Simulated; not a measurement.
# Where Cs sits on Cd(0001)

Cs atoms on one face of a Cd(0001) slab of five planes, one for each atom of the outermost plane. The atoms were relaxed with PBE. Deeper planes are drawn paler.

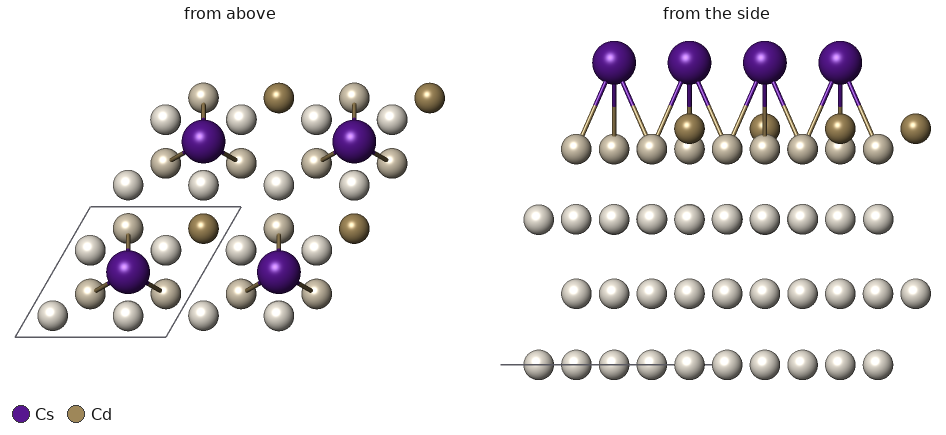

Each Cs sits in a hollow between three atoms, 2.61 Å above the outermost plane of Cd, with Cs–Cd distances of 3.83 Å. No atom of the second plane lies below it, which makes it the fcc hollow. Whether another site would be lower in energy isn't told by this run.

Run time: 3.9 min on 4 threads of Arm Neoverse V2, shared host (relaxation of atoms and DOS, PBE, CsCd16, 17 atoms, k-mesh 6×6×1, cutoff 420 eV).
